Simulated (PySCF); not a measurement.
**Rn⁺: atomic calculation**

- system: Rn⁺, configuration 1s2 2s2 2p6 3s2 3p6 3d10 4s2 4p6 4d10 4f14 5s2 5p6 5d10 6s1 6p5 7s1, multiplicity 4.
- method: unrestricted BP86, aug-cc-pVTZ-PP with ECP60, scalar-relativistic core potential (PySCF)

### The input
```python
from pyscf import gto, scf, dft, mp, cc
mol = gto.M(atom="Rn 0 0 0", charge=1, spin=3, symmetry="D2h",
            basis="aug-cc-pVTZ-PP",
            ecp="aug-cc-pVTZ-PP")
mf = dft.UKS(mol, xc="B88,P86")
mf.irrep_nelec = {'Ag': (5, 3), 'B1g': (1, 1), 'B2g': (1, 1), 'B3g': (1, 1), 'B1u': (2, 2), 'B2u': (2, 2), 'B3u': (2, 1)}
mf.kernel()
```

The script is an equivalent of what the driver set up; the driver started from orbitals of its own, so the log can be shorter than this script's would be, and it computed the properties (radii, ⟨L²⟩, response) afterwards. It held the occupations shell by shell, which the script's counts by irreducible representation don't always enforce.

Hardware: 1 CPU thread, shared host.

### The program's output (extracts)
```
damping factor = 0
level_shift factor = 0
DIIS = <class 'pyscf.scf.diis.CDIIS'>
diis_start_cycle = 1
diis_space = 10
diis_damp = 0
SCF conv_tol = 1e-09
SCF conv_tol_grad = None
number electrons alpha = 14  beta = 11
XC functionals = B88,P86
    A. D. Becke.,  Phys. Rev. A 38, 3098 (1988)
    J. P. Perdew.,  Phys. Rev. B 33, 8822 (1986)
cycle= 1 E= -287.493373221499  delta_E= -0.0145  |g|= 0.0356  |ddm|= 1.11
cycle= 2 E= -287.494086884282  delta_E= -0.000714  |g|= 0.0219  |ddm|= 0.209
cycle= 3 E= -287.494289434614  delta_E= -0.000203  |g|= 0.00268  |ddm|= 0.0822
cycle= 4 E= -287.494298116738  delta_E= -8.68e-06  |g|= 0.000799  |ddm|= 0.0195
cycle= 5 E= -287.494299632487  delta_E= -1.52e-06  |g|= 0.00012  |ddm|= 0.00884
cycle= 6 E= -287.494299663945  delta_E= -3.15e-08  |g|= 1.97e-05  |ddm|= 0.00162
cycle= 7 E= -287.494299664517  delta_E= -5.72e-10  |g|= 5.45e-07  |ddm|= 0.000191
converged SCF energy = -287.494299664517  <S^2> = 3.7525965  2S+1 = 4.001298
```

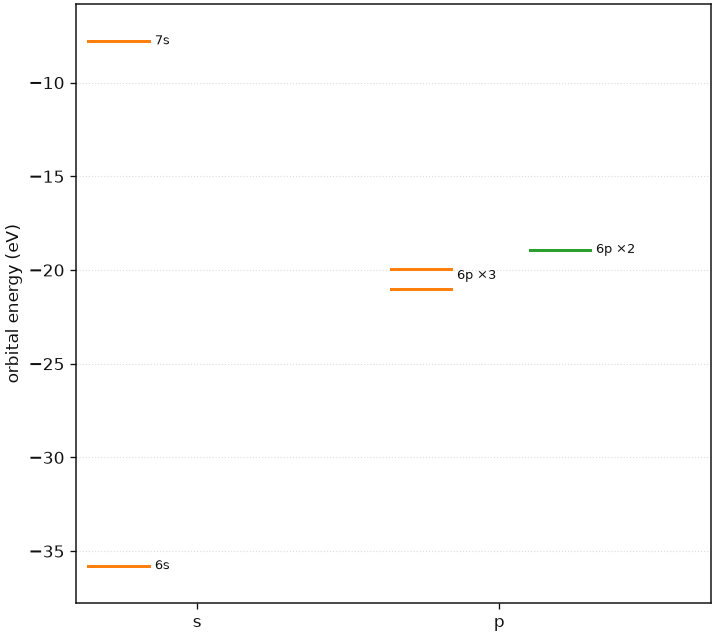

Orbital energies of the mean field, from the top down to −35.8 eV, by angular momentum, α spin at the left of each column and β at the right; ×n counts the orbitals under one label. Empty levels that the record names by l alone aren't drawn. The highest filled orbital is 7s α at −7.78 eV, the lowest empty one s β at −34.2 eV.

### Summary

- outcome: converged
- total energy (valence electrons, under a core potential): −287.494300 hartree
- ⟨S²⟩: 3.753
- ⟨L²⟩: 2.53
- SCF iterations: 7
- CPU time: 1.3 s (integrals apart)

### Remarks

The driver held the occupations shell by shell, and empty s levels lie below the filled 6p. This is not the ground configuration of the species.
